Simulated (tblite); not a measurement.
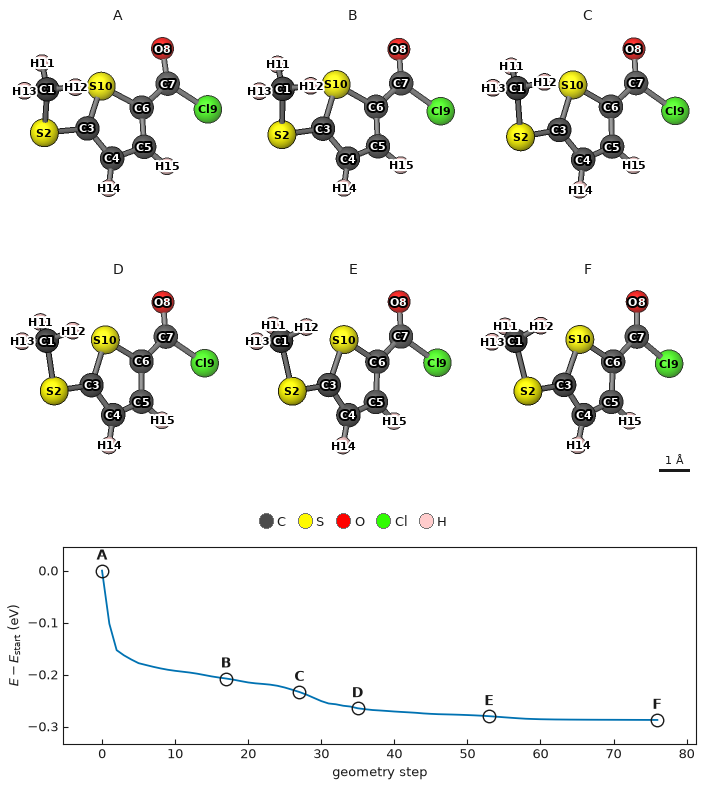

Frames of a relaxation of C6H5ClOS2, marked on the history of the run. Style: ball-and-stick. Shown from a free direction.

The calculation used tblite, GFN2-xTB geometry optimisation, gas phase. 

### What happens along the run?

Over 76 geometry steps the energy falls by 0.287 eV. The atom that moves furthest after the best rigid fit is S2 (0.70 Å). Largest moves by element: S 0.70 Å, H 0.60 Å, C 0.39 Å, O 0.37 Å, Cl 0.36 Å. Near-neighbour distances that change, for instance: C6–C7 1.470 → 1.426 Å, S2–C3 1.776 → 1.734 Å, C4–C5 1.430 → 1.391 Å, C7–O8 1.230 → 1.193 Å. Among the angles between lasting bonds that change: C6–C7–O8 123.6° → 128.6°, H12–C1–H13 107.0° → 110.4°, H11–C1–H13 107.7° → 110.3°. Groups turn about S2–C3 by about 45°. From step 0 to 17: S and Cl atoms move most (0.13 Å), energy −0.208 eV. From step 17 to 27: S2 moves most (0.23 Å), energy −0.026 eV. From step 27 to 35: S and H atoms move most (0.19 Å), energy −0.031 eV. From step 35 to 53: S10 moves most (0.19 Å), energy −0.015 eV. From step 53 to 76: Cl9 moves most (0.17 Å), energy −0.007 eV.

```tsv
step	E − E(0), eV
0	0.0000
1	-0.1022
2	-0.1531
3	-0.1630
4	-0.1710
5	-0.1780
6	-0.1816
7	-0.1850
8	-0.1881
9	-0.1907
10	-0.1928
13	-0.1983
17	-0.2076
20	-0.2152
24	-0.2216
27	-0.2335
31	-0.2556
34	-0.2616
38	-0.2691
41	-0.2719
45	-0.2756
48	-0.2769
52	-0.2792
55	-0.2822
59	-0.2855
62	-0.2864
66	-0.2868
69	-0.2870
73	-0.2872
76	-0.2873
```

Cost: the GFN2-xTB geometry optimisation behind this (15 atoms in its input) needed 0.78 s of wall time on one thread of Arm Neoverse V1, with a peak memory of 0.18 GiB. The host was shared, so the time is rough.
